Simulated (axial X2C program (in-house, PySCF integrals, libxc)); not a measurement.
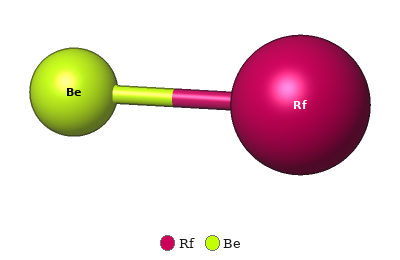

Figure 1. The molecule at the reference distance of 2.512 Å.

# Relativistic diatomic calculation for RfBe

System: RfBe, single determinant with M_S = 1 and |Λ| = 0.
Method: PBE0, spin-free X2C-1e, Rf dyall-cv3z, Be dyall-cv3z (cores contracted) (axial X2C program (in-house, PySCF integrals, libxc)).

**The input**
```
{"zs": [104, 4], "q": 0, "bas": ["dyall-cv3z", "dyall-cv3z"], "levels": ["PBE0", "HF", "BLYP"], "cc": true, "r0": 2.59, "thr": -1.0, "nmax": 90, "npts": 10, "nst": 2, "ntry": 6}
```

The line is the task of a batch: nuclear charges, charge, bases, the levels to run, a first guess of the distance and further settings. This report covers PBE0 without spin-orbit coupling. The log is that of the reference distance 2.512 Å, started from orbitals converged before.

Hardware: 1 thread of Intel Xeon (Granite Rapids), 192 GiB of memory available, shared host.

Launched within a batch (the task file carries these settings):
```bash
python <driver script> task.json out
```

**Log**
```
spin-free X2C-1e  PBE0
basis functions 276  fitting functions 1212  grid points 5081
iter        total energy     max residual
   1     -38543.979806195     6.91e-06
   2     -38543.979806198     6.16e-06
   3     -38543.979806199     3.66e-06
converged
one-electron -52260.67131163  Coulomb 14248.44696552  exact exchange -151.99124888  xc functional -467.39865378  nuclear repulsion 87.63444257
```

**The points of the curve**

| R (Å) | E (hartree) | dipole (D; origin at the first atom, positive when the second is positive) | highest filled (eV) | lowest empty (eV) |
| --- | --- | --- | --- | --- |
| 2.361 | −38543.977409 | −2.18 | −4.69 | −2.05 |
| 2.437 | −38543.979304 | −2.14 | −4.61 | −2.03 |
| 2.512 | −38543.979806 | −2.11 | −4.53 | −2.01 |
| 2.600 | −38543.979093 | −2.07 | −4.45 | −1.98 |
| 2.688 | −38543.977405 | −2.03 | −4.38 | −1.95 |
| 2.801 | −38543.974327 | −1.98 | −4.30 | −1.92 |

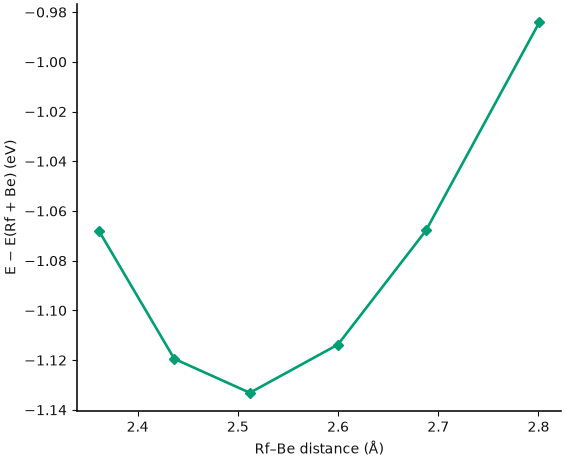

Figure 2. Energy at 6 bond lengths, for one set of occupations held fixed; the line joins the points. A polynomial of degree 4 through 6 points gives rₑ = 2.507 Å, ωₑ = 397.5 cm⁻¹, ωₑxₑ = 3.6 cm⁻¹ and Bₑ = 0.3077 cm⁻¹. The minimum lies 1.13 eV below Rf + Be, each computed as one determinant at the same level.

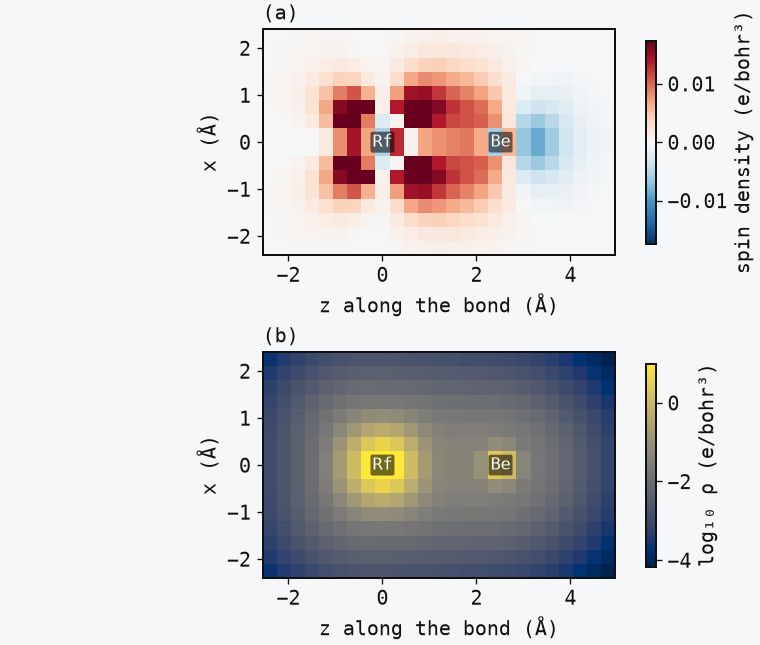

Figure 3. (a) spin density; (b) electron density on a logarithmic scale, in a plane that holds the axis, at 2.51 Å, on points 0.3 Å apart (one half computed, the other mirrored); the structure near the nuclei is finer than these points.

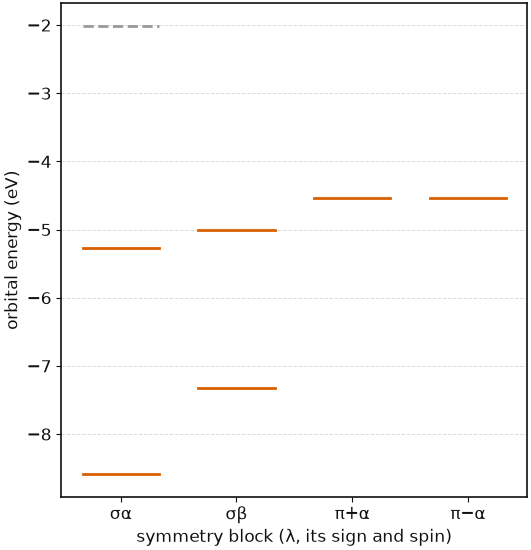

Figure 4. Orbital energies near the frontier at 2.51 Å, filled (solid) and empty (dashed); a label such as π−α means λ = −1 and α spin. The highest filled orbital (π+α; 72 % Rf d, 22 % Be p) lies at −4.53 eV, the lowest empty one (σα; 48 % Rf d, 22 % Be p) at −2.01 eV.

**Key numbers**

```
                    quantity                 value
                     outcome             converged
              bond length rₑ               2.507 Å
                          ωₑ            397.5 cm⁻¹
       energy at the minimum  −38543.97981 hartree
   depth below the fragments               1.13 eV
largest ⟨S²⟩ along the curve                  2.12
                   wall time                  14 s
```

**Remarks**

To bear in mind: 6 of the 10 points asked for were kept.
